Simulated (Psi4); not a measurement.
# CH3N (methanimine): HF/6-31G(d) (spherical functions, sweep point 6)

Aim: the vertical ionisation energy of CH3N (methanimine) at HF/6-31G* (spherical functions, sweep point 6), from 2 runs. 

The results are computed with Psi4 1.11.

4 further runs of the same task are left out: 4 set aside as unsound or not needed.

### Step 1. The structure to begin with

CH3N has 5 atoms, charge 0, and is taken as a singlet. SMILES: `C=N`. Geometry: relaxed at PBE0-D4/def2-TZVP.

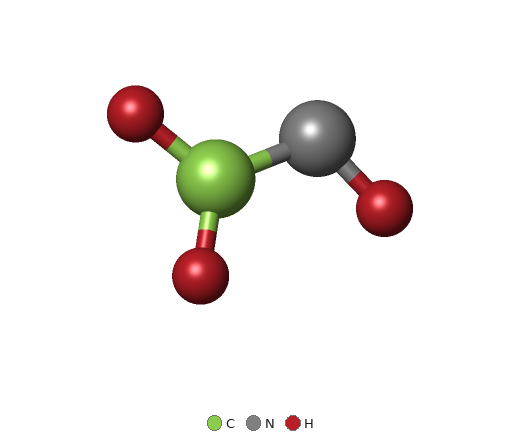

Viewed from a chosen angle; carbon green, nitrogen grey, hydrogen red.

### Step 2. The energy at HF/6-31G(d) (spherical functions, sweep point 6)

job.in reads:

```
memory 1600 mb

molecule m {
  0 1
  C     -0.037200    -0.386500     0.038000
  N      0.623200     0.654300    -0.225900
  H     -1.090200    -0.400600     0.342700
  H      0.457500    -1.356900    -0.036200
  H      0.046700     1.489800    -0.118600
  symmetry c1
}

set globals {
  basis         6-31G*
  reference     rhf
  puream        true
  scf_type      pk
  d_convergence 1e-08
  e_convergence 1e-08
}

e = energy("hf")
print_variables()
```

Launch:

```console
$ psi4 -i job.in -o job.out -n 1
```

job.out:

```text
[...]
  Running in c1 symmetry.
[...]
  Nuclear repulsion =   33.051917185351492
[...]
  Multiplicity = 1
[...]
  Nalpha       = 8
  Nbeta        = 8
[...]
    Number of basis functions: 34
[...]
   @RHF iter   1:   -93.96941828169011   -6.31325e-01   9.69028e-03 DIIS/ADIIS
[...]
   @RHF iter  11:   -94.02732029637696   -5.35749e-12   8.14966e-09 DIIS
[...]
    Orbital Energies [Eh]
    ---------------------
    Doubly Occupied:
       1A    -15.564382     2A    -11.279937     3A     -1.210419
       4A     -0.840285     5A     -0.683159     6A     -0.601486
       7A     -0.448019     8A     -0.424483
[...]
  @RHF Final Energy:   -94.02732029637696
   => Energetics <=
    Nuclear Repulsion Energy =             33.0519171853514919
    One-Electron Energy =                -192.0541379644781728
    Two-Electron Energy =                  64.9749004827497174
    Total Energy =                        -94.0273202963769563
[...]
 Multipole Moments:
 ------------------------------------------------------------------------------------
     Multipole            Electronic (a.u.)      Nuclear  (a.u.)        Total (a.u.)
 ------------------------------------------------------------------------------------
 L = 1.  Multiply by 2.5417464519 to convert [e a0] to [Debye]
 Dipole X            :          0.4666676           -1.2954626           -0.8287950
 Dipole Y            :          0.4742448           -0.6646495           -0.1904047
 Dipole Z            :         -0.1680578            0.4205186            0.2524608
 Magnitude           :                                                    0.8870691
[...]
```

Run time: 1.1 s. Hardware: 1 thread of AMD EPYC 9R45 (Zen 5), shared host; peak memory 0.19 GiB.

### Step 3. The doublet cation, same level

ch3n.dat reads:

```
memory 1600 mb

molecule mol {
  1 2
  C     -0.037200    -0.386500     0.038000
  N      0.623200     0.654300    -0.225900
  H     -1.090200    -0.400600     0.342700
  H      0.457500    -1.356900    -0.036200
  H      0.046700     1.489800    -0.118600
  units angstrom
  symmetry c1
}

set {
  reference uhf
  puream true
  scf_type pk
  d_convergence 1e-08
  e_convergence 1e-08
  maxiter 150
}

energy_value = energy('hf/6-31G*')
```

Launch:

```console
$ psi4 -i ch3n.dat -o ch3n.out -n 1
```

ch3n.out:

```text
[...]
  Running in c1 symmetry.
[...]
  Nuclear repulsion =   33.051917185351492
[...]
  Multiplicity = 2
[...]
  Nalpha       = 8
  Nbeta        = 7
[...]
    Number of basis functions: 34
[...]
   @UHF iter   1:   -93.61185880927648   -2.73766e-01   6.94889e-03 DIIS/ADIIS
[...]
   @UHF iter  18:   -93.68768125215267   -2.98428e-13   3.89895e-09 DIIS
[...]
   @S^2 Observed:                8.786769402E-01
[...]
    Orbital Energies [Eh]
    ---------------------
    Alpha Occupied:
       1A    -15.999180     2A    -11.603622     3A     -1.617960
       4A     -1.181702     5A     -1.056583     6A     -0.983398
       7A     -0.866913     8A     -0.837331
    Alpha Virtual:
       9A     -0.143285    10A     -0.033559    11A      0.036656
      12A      0.082875    13A      0.181168    14A      0.471332
      15A      0.499530    16A      0.519935    17A      0.593404
      18A      0.649438    19A      0.656245    20A      0.779035
      21A      0.851440    22A      0.895449    23A      0.922575
      24A      1.216040    25A      1.405150    26A      1.425228
[...]
  @UHF Final Energy:   -93.68768125215267
   => Energetics <=
    Nuclear Repulsion Energy =             33.0519171853514919
    One-Electron Energy =                -186.4351326073297628
    Two-Electron Energy =                  59.6955341698255921
    Total Energy =                        -93.6876812521526716
  UHF NO Occupations:
  HONO-2 :    6  A 1.9973584
  HONO-1 :    7  A 1.9388466
[...]
 Multipole Moments:
 ------------------------------------------------------------------------------------
     Multipole            Electronic (a.u.)      Nuclear  (a.u.)        Total (a.u.)
 ------------------------------------------------------------------------------------
 L = 1.  Multiply by 2.5417464519 to convert [e a0] to [Debye]
 Dipole X            :          0.7146729           -1.2954626           -0.5807897
 Dipole Y            :          0.6505027           -0.6646495           -0.0141469
 Dipole Z            :         -0.2520267            0.4205186            0.1684919
 Magnitude           :                                                    0.6049019
[...]
```

Run time: 0.98 s. Hardware: 1 thread of AMD EPYC 9R45 (Zen 5), shared host; peak memory 0.19 GiB.

### Step 4. Results

At HF/6-31G* (spherical functions, sweep point 6):

| quantity | value |
| --- | --- |
| singlet CH3N: total energy | -94.02732 Eh |
| singlet CH3N: dipole moment | 2.25 D |
| singlet CH3N: HOMO energy | -11.55 eV |
| singlet CH3N: LUMO energy | 4.52 eV |
| singlet CH3N: HOMO–LUMO gap | 16.07 eV |
| doublet cation: total energy | -93.68768 Eh |
| doublet cation: HOMO energy (highest over α and β) | -21.15 eV |
| doublet cation: LUMO energy (lowest over α and β) | -7.15 eV |
| doublet cation: ⟨S²⟩ | 0.879 |
| vertical ionisation energy (to the doublet cation) | 9.242 eV |

**Reading.** Removing an electron at fixed nuclei costs 9.24 eV (213 kcal/mol). The negative HOMO energy of the first species, 11.55 eV, lies 2.31 eV above that difference. ⟨S²⟩ (doublet cation) is 0.88 where a pure doublet has 0.75: the reference is spin-contaminated.
